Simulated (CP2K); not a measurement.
# Pade/SZV-MOLOPT-SR-GTH (core potential) run of C3H8O2 (2-methoxyethanol)

Aim: the energy change on altering one bond length of C3H8O2 (2-methoxyethanol) at Pade/SZV-MOLOPT-SR-GTH (core potential), from 2 runs. 

Program for the calculation: CP2K 2026.2.

2 further runs of the same task are left out: 1 that didn't finish, 1 set aside as unsound or not needed.

## (1) The system as given

The species is C3H8O2 (13 atoms), meant as a singlet with charge 0. As SMILES, `COCCO`. The shape is that of a PBE0-D4/def2-TZVP optimisation. This is a higher conformer, about 14 kJ/mol above the lowest found by a separate search.

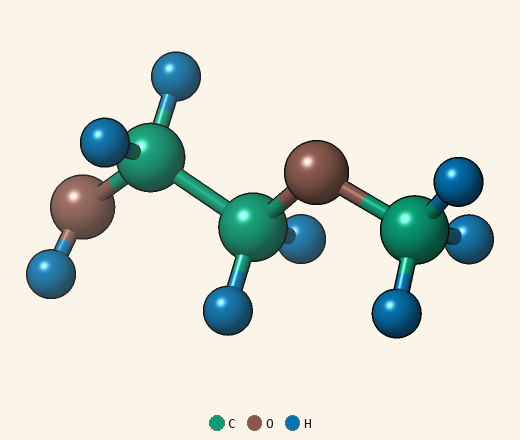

The structure, seen from a chosen angle (carbon teal, oxygen brown, hydrogen blue).

## (2) A single-point energy at Pade/SZV-MOLOPT-SR-GTH (core potential)

Contents of calc.inp:

```
&force_eval
    method Quickstep
    &dft
        basis_set_file_name BASIS_MOLOPT
        potential_file_name GTH_POTENTIALS
        &qs
            method GPW
            eps_default 1.0E-10
        &end
        &mgrid
            cutoff 400
            rel_cutoff 50
            ngrids 4
        &end
        # no periodic images
        &poisson
            periodic NONE
            poisson_solver MULTIPOLE
        &end
        &scf
            scf_guess ATOMIC
            eps_scf 1.0E-06
            max_scf 100
            added_mos 10
            &diagonalization
                algorithm STANDARD
            &end
            &mixing
                method DIRECT_P_MIXING
                alpha 0.4
            &end
        &end
        &xc
            &xc_functional PADE
            &end
        &end
        # extra output
        &print
            &moments
                periodic F
                reference COM
                max_moment 1
            &end
            &mo ON
                energies T
                occupation_numbers T
                ndigits 6
                &each
                    qs_scf 0
                &end
                add_last NUMERIC
            &end
            &hirshfeld OFF
            &end
        &end
    &end
    # structure
    &subsys
        &cell
            abc 11.1 11.2 10.1
            periodic NONE
        &end
        &coord
            C      7.008350     6.885900     5.908150
            O      5.670450     6.612400     5.599350
            C      5.532150     5.555600     4.691650
            C      4.058250     5.360400     4.404650
            O      3.839950     4.314600     3.484850
            H      7.021350     7.715600     6.615150
            H      7.500650     6.017900     6.368950
            H      7.578450     7.171100     5.013150
            H      5.959450     4.627900     5.111150
            H      6.066950     5.765700     3.753150
            H      3.521550     5.197100     5.347850
            H      3.653450     6.266000     3.949050
            H      4.080350     3.484400     3.903650
        &end
        &kind C
            basis_set SZV-MOLOPT-SR-GTH-q4
            potential GTH-PADE-q4
        &end
        &kind O
            basis_set SZV-MOLOPT-SR-GTH-q6
            potential GTH-PADE-q6
        &end
        &kind H
            basis_set SZV-MOLOPT-SR-GTH-q1
            potential GTH-PADE-q1
        &end
    &end
&end

&global
    project_name calc
    run_type ENERGY
    print_level MEDIUM
&end
```

Command:

```console
$ OMP_NUM_THREADS=1 cp2k.psmp -i calc.inp > calc.out 2>&1
```

Output:

```text
CP2K| version string:                                       CP2K version 2026.2
 CP2K| Input file name                                                  calc.inp

 GLOBAL| Basis set file name                                        BASIS_MOLOPT
 GLOBAL| Potential file name                                      GTH_POTENTIALS
 GLOBAL| Coordinate file name                                      __STD_INPUT__
 GLOBAL| Method name                                                        CP2K
 GLOBAL| Project name                                                       calc
 GLOBAL| Run type                                                         ENERGY
 GLOBAL| FFT library                                                       FFTW3
 GLOBAL| Diagonalization library                                       ScaLAPACK
 GLOBAL| Global print level                                               MEDIUM
 GLOBAL| Total number of message passing processes                             1
 GLOBAL| Number of threads for this process                                    1
 GLOBAL| CPU model name                                                  UNKNOWN

 CELL| Volume [angstrom^3]:                                          1255.632000
 CELL| Vector a [angstrom]:      11.100     0.000     0.000   |a| =    11.100000
 CELL| Vector b [angstrom]:       0.000    11.200     0.000   |b| =    11.200000
 CELL| Vector c [angstrom]:       0.000     0.000    10.100   |c| =    10.100000
 CELL| Angle (b,c), alpha [degree]:                                    90.000000
 CELL| Angle (a,c), beta  [degree]:                                    90.000000
 CELL| Angle (a,b), gamma [degree]:                                    90.000000
 CELL| Numerically orthorhombic:                                             YES
 CELL| Periodicity                                                          NONE

 GENERATE|  Preliminary Number of Bonds generated:                             0
 GENERATE|  Achieved consistency in connectivity generation.

 PW_GRID| Information for grid number                                          1
 PW_GRID| Cutoff [a.u.]                                                     25.4
 PW_GRID| spherical cutoff:                                                   NO
 PW_GRID|   Bounds   1              0      49                Points:          50
 PW_GRID|   Bounds   2              0      49                Points:          50
 PW_GRID|   Bounds   3              0      49                Points:          50
 PW_GRID| Volume element (a.u.^3)  0.6779E-01     Volume (a.u.^3)      8473.4248
 PW_GRID| Grid span                                                    HALFSPACE

 DFT| Spin restricted Kohn-Sham (RKS) calculation                            RKS
 DFT| Multiplicity                                                             1
 DFT| Number of spin states                                                    1
 DFT| Charge                                                                   0
 DFT| Self-interaction correction (SIC)                                       NO
 DFT| Cutoffs: density                                              1.000000E-10
 DFT|          gradient                                             1.000000E-10
 DFT|          tau                                                  1.000000E-10
 DFT|          cutoff_smoothing_range                               0.000000E+00
 DFT| XC density smoothing                                                  NONE
 DFT| XC derivatives                                                          PW

 FUNCTIONAL| PADE:

 QS| Method:                                                                 GPW
 QS| Density plane wave grid type                        NON-SPHERICAL FULLSPACE
 QS| Number of grid levels:                                                    4
 QS| Density cutoff [a.u.]:                                                200.0
 QS| Multi grid cutoff [a.u.]: 1) grid level                               200.0
 QS|                           2) grid level                                66.7
 QS|                           3) grid level                                22.2
 QS|                           4) grid level                                 7.4
 QS| Grid level progression factor:                                          3.0
 QS| Relative density cutoff [a.u.]:                                        25.0
 QS| Interaction thresholds: eps_pgf_orb:                                1.0E-05
 QS|                         eps_filter_matrix:                          0.0E+00
 QS|                         eps_core_charge:                            1.0E-12
 QS|                         eps_rho_gspace:                             1.0E-10
 QS|                         eps_rho_rspace:                             1.0E-10
 QS|                         eps_gvg_rspace:                             1.0E-05
 QS|                         eps_ppl:                                    1.0E-02
 QS|                         eps_ppnl:                                   1.0E-07

 ATOMIC KIND INFORMATION

  1. Atomic kind: C                                     Number of atoms:       3

     Orbital Basis Set                                      SZV-MOLOPT-SR-GTH-q4

       Number of orbital shell sets:                                           1
       Number of orbital shells:                                               2
       Number of primitive Cartesian functions:                                5
[... 123 lines left out ...]
 Number of orbital functions:                                                 28
 Number of independent orbital functions:                                     28

 SCF WAVEFUNCTION OPTIMIZATION

  Step     Update method      Time    Convergence         Total energy    Change
  ------------------------------------------------------------------------------
  Decoupling Energy:                                              -0.0000000858
     1 P_Mix/Diag. 0.40E+00    0.4     1.37899007       -52.2565622312 -5.23E+01
  Decoupling Energy:                                               0.0001421727
     2 P_Mix/Diag. 0.40E+00    0.6     0.77913214       -52.7988702348 -5.42E-01
  Decoupling Energy:                                               0.0002426562
     3 P_Mix/Diag. 0.40E+00    0.6     0.46262193       -53.1024905897 -3.04E-01
  Decoupling Energy:                                               0.0002864384
     4 P_Mix/Diag. 0.40E+00    0.6     0.27710363       -53.2801037842 -1.78E-01
  Decoupling Energy:                                               0.0003076628
     5 P_Mix/Diag. 0.40E+00    0.6     0.16606807       -53.3852558004 -1.05E-01
  Decoupling Energy:                                               0.0003187737
     6 P_Mix/Diag. 0.40E+00    0.6     0.09949174       -53.4478823335 -6.26E-02
  Decoupling Energy:                                               0.0003248211
     7 DIIS/Diag.  0.11E-02    0.6     0.05945384       -53.4853035210 -3.74E-02
  Decoupling Energy:                                               0.0003325518
     8 DIIS/Diag.  0.57E-04    0.6     0.00003879       -53.5412387831 -5.59E-02
  Decoupling Energy:                                               0.0003325486
     9 DIIS/Diag.  0.24E-04    0.6     0.00007135       -53.5412387950 -1.19E-08
  Decoupling Energy:                                               0.0003325451
    10 DIIS/Diag.  0.24E-04    0.6     0.00003144       -53.5412387977 -2.70E-09
  Decoupling Energy:                                               0.0003325417
    11 DIIS/Diag.  0.18E-05    0.6     0.00000139       -53.5412387990 -1.25E-09
  Decoupling Energy:                                               0.0003325435
    12 DIIS/Diag.  0.62E-06    0.6     0.00000054       -53.5412387990 -2.60E-12

  *** SCF run converged in    12 steps ***

  Electronic density on regular grids:        -31.9999999985        0.0000000015
  Core density on regular grids:               31.9999999981       -0.0000000019
  Total charge density on r-space grids:       -0.0000000004
  Total charge density g-space grids:          -0.0000000004

  Overlap energy of the core charge distribution:               0.00000349716473
  Self energy of the core charge distribution:               -132.12467241937551
  Core Hamiltonian energy:                                     40.80269435138348
  Hartree energy:                                              52.76132095644884
  Exchange-correlation energy:                                -14.98058518458239

  Total energy:                                               -53.54123879896086

 MO| EIGENVALUES AND OCCUPATION NUMBERS
 MO|
 MO|  Index      Eigenvalue [a.u.]        Eigenvalue [eV]             Occupation
 MO|      1              -0.946654             -25.759769               2.000000
 MO|      2              -0.930463             -25.319174               2.000000
 MO|      3              -0.681965             -18.557214               2.000000
[... 22 lines of this table left out ...]
 MO|     26               0.462358              12.581388               0.000000
 MO| Sum:                                                              32.000000
 MO| E(Fermi):           -0.172782 a.u.         -4.701640 eV
 MO| Band gap:            0.340855 a.u.          9.275142 eV

 !-----------------------------------------------------------------------------!
                     Mulliken Population Analysis

 #  Atom  Element  Kind  Atomic population                           Net charge
       1     C        1          4.166929                             -0.166929
       2     O        2          6.460335                             -0.460335
       3     C        1          4.040381                             -0.040381
[... 9 lines of this table left out ...]
      13     H        3          0.638957                              0.361043
 # Total charge                             32.000000                  0.000000

 !-----------------------------------------------------------------------------!

 ELECTRIC/MAGNETIC MOMENTS
  Reference Point [Bohr]              9.86568569     10.80902320      9.08763894
  Charges
    Electronic=    -32.00000000    Core=    32.00000000    Total=     0.00000000
  Dipoles are based on the traditional operator.
  Dipole moment [Debye]
    X=  0.2248938E+01 Y= -0.1029812E+01 Z=  0.1285393E+01  Total=      2.7875564

 ENERGY| Total FORCE_EVAL ( QS ) energy [hartree]            -53.541238798960862

 MEMORY| Estimated peak process memory [MiB]                                 815

 -------------------------------------------------------------------------------
 ----                             MULTIGRID INFO                            ----
 -------------------------------------------------------------------------------
 count for grid        1:           2386          cutoff [a.u.]          200.00
 count for grid        2:           1063          cutoff [a.u.]           66.67
 count for grid        3:            721          cutoff [a.u.]           22.22
 count for grid        4:            196          cutoff [a.u.]            7.41
 total gridlevel count  :           4366

 -------------------------------------------------------------------------------
 -                                                                             -
 -                                T I M I N G                                  -
 -                                                                             -
 -------------------------------------------------------------------------------
 SUBROUTINE                       CALLS  ASD         SELF TIME        TOTAL TIME
                                MAXIMUM       AVERAGE  MAXIMUM  AVERAGE  MAXIMUM
 CP2K                                 1  1.0    0.103    0.103    8.178    8.178
 qs_energies                          1  2.0    0.000    0.000    7.615    7.615
 scf_env_do_scf                       1  3.0    0.000    0.000    7.141    7.141
 scf_env_do_scf_inner_loop           12  4.0    0.001    0.001    7.141    7.141
 fft_wrap_pw1pw2                    126  9.2    0.002    0.002    5.085    5.085
 fft_wrap_pw1pw2_200                 51  9.9    0.564    0.564    4.726    4.726
 qs_ks_update_qs_env                 12  5.0    0.000    0.000    4.256    4.256
 rebuild_ks_matrix                   12  6.0    0.000    0.000    4.255    4.255
 qs_ks_build_kohn_sham_matrix        12  7.0    0.001    0.001    4.255    4.255
 qs_rho_update_rho_low               13  5.0    0.000    0.000    3.157    3.157
 calculate_rho_elec                  13  6.0    0.093    0.093    3.157    3.157
 density_rs2pw                       13  7.0    0.001    0.001    2.701    2.701
 fft3d_s                            127 11.1    2.657    2.657    2.665    2.665
 sum_up_and_integrate                12  8.0    0.000    0.000    2.086    2.086
 integrate_v_rspace                  12  9.0    0.001    0.001    2.062    2.062
 -------------------------------------------------------------------------------

 -------------------------------------------------------------------------------
```

It took 8.7 s on 1 thread of Arm Neoverse V1, shared host; peak memory 0.83 GiB.

(Continued in part 2 of 2.)
